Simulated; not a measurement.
## Electronic structure of C$_{3}$H$_{4}$B (doublet) in real space

Input

```
basis:
  gaussian: {orbitals: def2-TZVPD}
crystal:
  periodic: [false, false, false]
  atoms:
    - {symbol: C, position_ang: [-0.976920, -0.416513, 0.849055]}
    - {symbol: C, position_ang: [-1.267145, -0.383742, -0.498464]}
    - {symbol: C, position_ang: [-2.034532, 0.342262, -1.432244]}
    - {symbol: B, position_ang: [-0.326459, -1.432983, -0.000547]}
    - {symbol: H, position_ang: [-1.238165, 0.130527, 1.757677]}
    - {symbol: H, position_ang: [0.393941, -2.369647, -0.161702]}
    - {symbol: H, position_ang: [-2.657595, 1.187786, -1.120742]}
    - {symbol: H, position_ang: [-2.027524, 0.078625, -2.493486]}
magnetization: {spin_polarized: true, initial_magnetization: 1}
hamiltonian: {xc: {name: PBE0}}
output: {forces: true, orbitals: {seedname: orbitals}}
```

Run with:

```sh
dft run input.yaml --threads 1 --pin off --max-ram 2610MiB --events-out events.jsonl --progress --plain --runs-dir runs
```

Geometry: B3LYP-D3(BJ)/def2-SVP.

The calculation used isolated molecule in a Gaussian basis; Kohn-Sham density functional theory, functional PBE0.

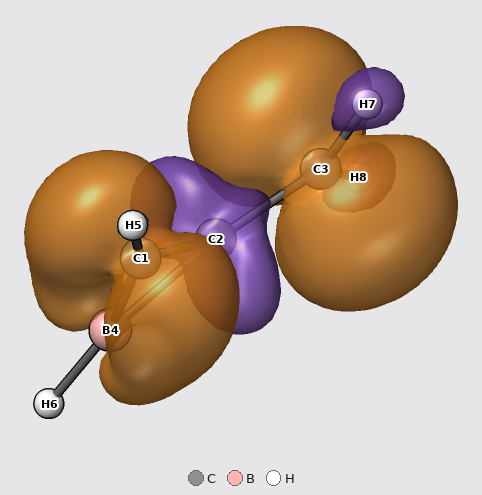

Figure 1. Isosurfaces of the spin density at +0.015 (orange) and −0.015 e/Å³ (purple), seen at an oblique angle.

Which atoms carry the spin?

Answer. The unpaired spin (1 electron) lies mostly on C3 (about 0.6) and C1 (about 0.2), in electrons by Hirshfeld's partition.

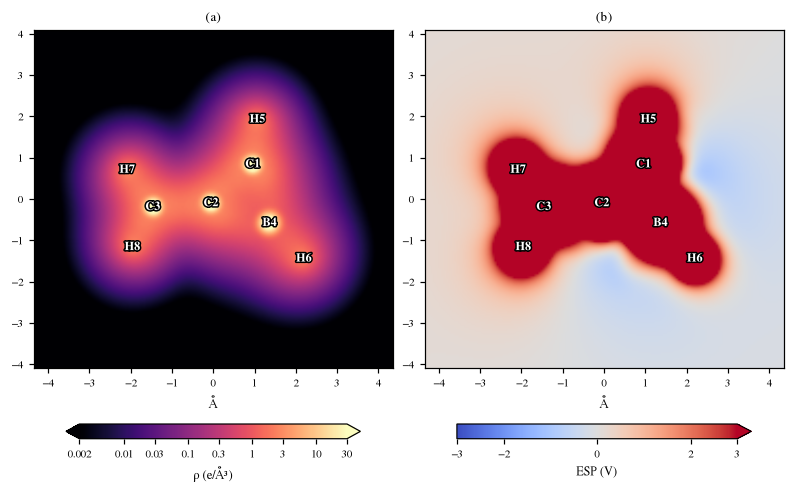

Figure 2. (a) electron density; (b) molecular electrostatic potential on the molecular plane.

What does the map show?

Answer.
- The plane passes through C, B and H nuclei.
- C–C (1.38 Å): ρ at the midpoint is about 2.1 e/Å³.
- C–B (1.48 Å): ρ at the midpoint is about 1.5 e/Å³.
- C–H (1.09 Å): ρ is about 2 e/Å³ halfway.
- B–H (1.19 Å): ρ is about 1.2 e/Å³ halfway.
- In this plane, outside the dense part of the molecule, the potential is most negative (−0.9 V) near C1.

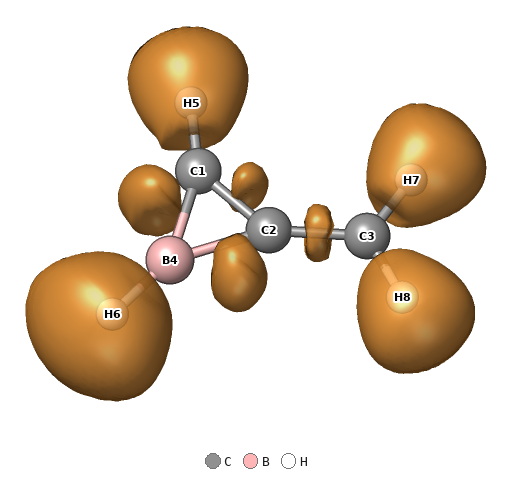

Figure 3. Isosurface of the electron localisation function at 0.85 (orange), seen at a tilt. Only the valence region is drawn (cores and ρ < 0.01 e/Å³ removed).

Describe the localisation domains.

Answer. The ELF exceeds this value in two regions between bonded B–C atoms (shared pairs), two regions between bonded C–C atoms (shared pairs) and four regions around hydrogen nuclei. Along the contacts the grid gives the following. C–C (1.38 Å): the ELF peaks at about 0.85 between the atoms: a covalent bond. C–B (1.48 Å): the ELF peaks at about 0.80 between the atoms (a covalent bond).

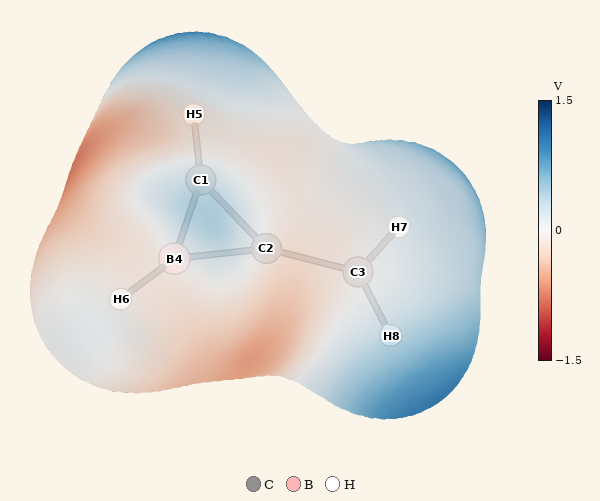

Figure 4. The molecular electrostatic potential painted on the density surface at 0.002 e/bohr³, seen at a tilt; the colour scale runs from red (negative) to blue (positive).

Describe the electrostatic potential map.

Answer. The most negative region (about −0.8 V) lies over C1, the most positive (about +1.2 V) over H5 and H7.

How polar is the molecule by this calculation?

Answer. Its dipole moment is 1.41 D.

Run time: the run behind this (8 atoms in its input) took 9.6 s (wall time) on one thread of Intel Xeon Platinum 8175M (Skylake/Cascade Lake). The host was shared with other jobs. The program was a development build.
